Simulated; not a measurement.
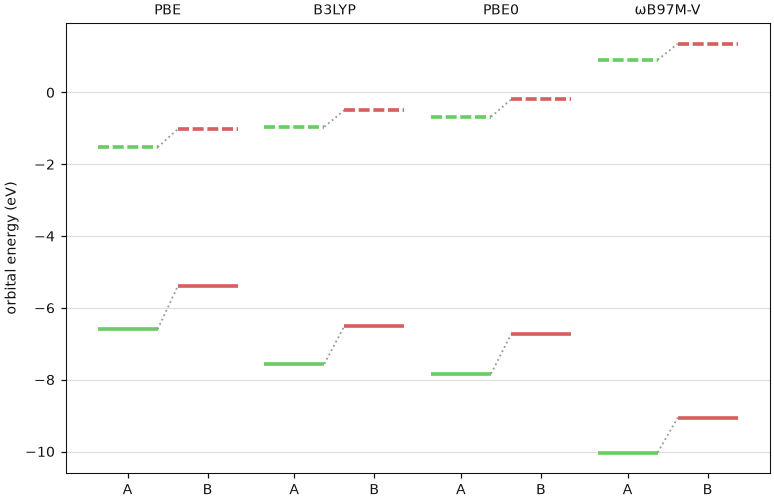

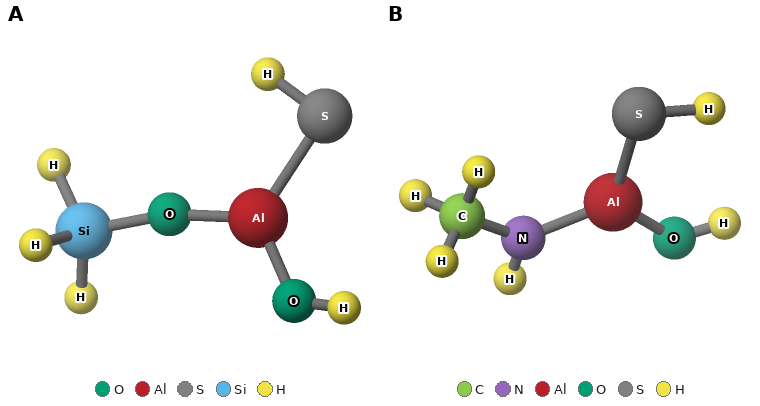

One change: A, AlSiH₅SO₂ (SMILES [OH][Al]([SH])[O][SiH3]), becomes B, CH₆AlNOS (SMILES C[NH][Al]([OH])[SH]). SiH₃O (bound through O) on Al is replaced by CH₄N (bound through N). HOMO (solid) and LUMO (dashed) computed in def2-TZVPP at PBE0-D4/def2-TZVP geometries, both minima by their frequencies, gas phase. Empty levels above zero depend strongly on the basis.

Question: What does the change do to HOMO and LUMO?

Answer: PBE: the HOMO rises by 1.20 eV, the LUMO rises by 0.51 eV, and the separation goes from 5.07 to 4.38 eV. B3LYP: the HOMO rises by 1.06 eV, the LUMO rises by 0.47 eV, and the separation goes from 6.60 to 6.01 eV. PBE0: the HOMO rises by 1.10 eV, the LUMO rises by 0.48 eV, and the separation goes from 7.15 to 6.54 eV. ωB97M-V: the HOMO rises by 0.97 eV, the LUMO rises by 0.45 eV, and the separation goes from 10.94 to 10.41 eV.

Question: Do the functionals agree on the effect?

Answer: They agree on the direction for both levels; the HOMO shift lies between 0.97 and 1.20 eV and the LUMO shift between 0.45 and 0.51 eV, while the separations themselves differ by up to 6.0 eV between functionals.

Known limits of this run: one conformer of each flexible molecule.
